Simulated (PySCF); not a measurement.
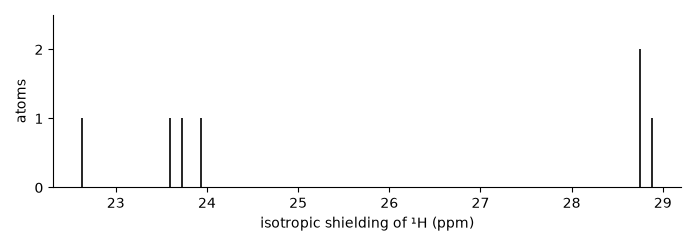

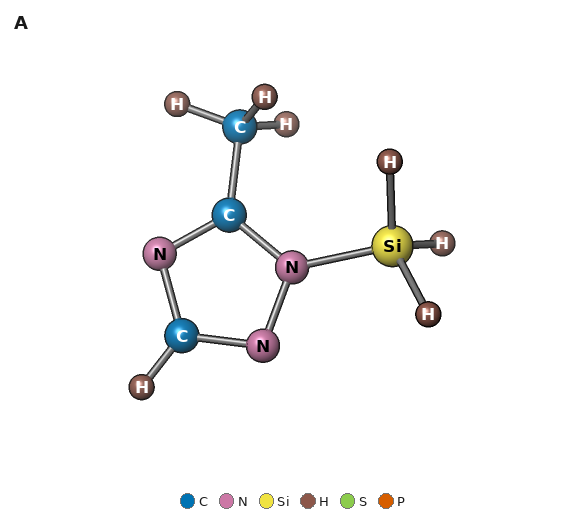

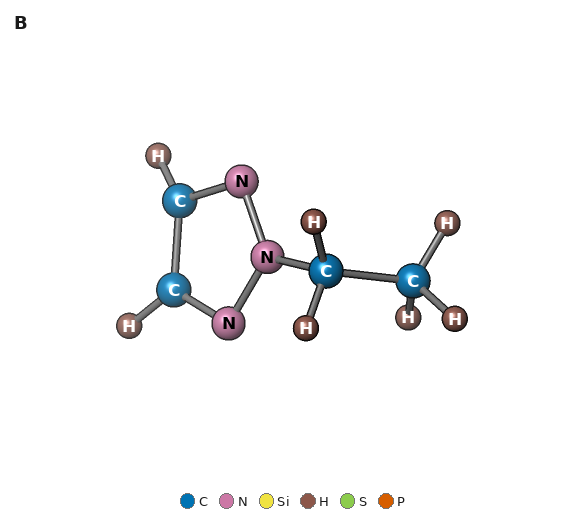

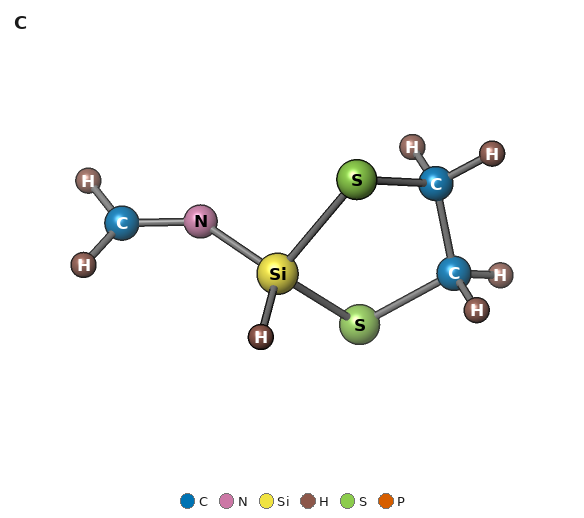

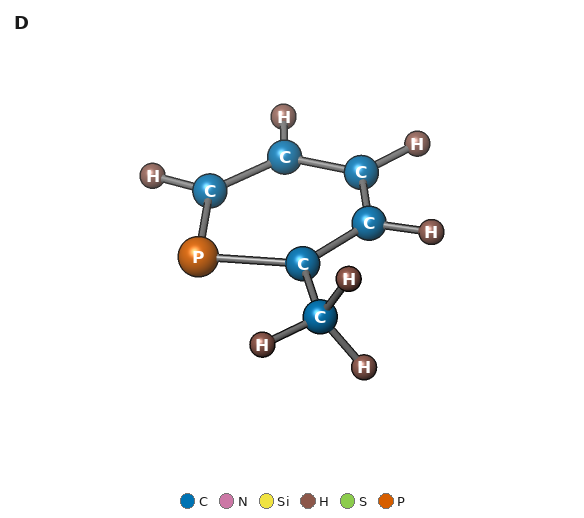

The sticks are computed shieldings of one of the molecules, for one fixed geometry (GFN2-xTB) with near-equal lines merged to their mean. Low shielding means a high chemical shift. Method: GIAO PBE0/pcSseg-1 NMR shielding, non-relativistic, gas phase (PySCF 2.14.0).

Question: Which molecule gives this pattern?

Answer: D, `Cc1ccccp1`. Its 7 H atoms give lines at 22.63, 23.60, 23.72, 23.94, 28.75 (2 atoms), 28.89 ppm.

The geometry is semi-empirical. Around P, Si such bond lengths and angles can be off by a tenth of an ångström or more and by several degrees, and values that hang on the shape move with them.

Run times: 4 timed runs behind this (PBE0/pcSseg-1 NMR shielding; inputs of 14 atoms) took 20 to 24 s of wall time each, on one thread of Arm Neoverse V1 or Arm Neoverse V2. The hosts were shared with other jobs.
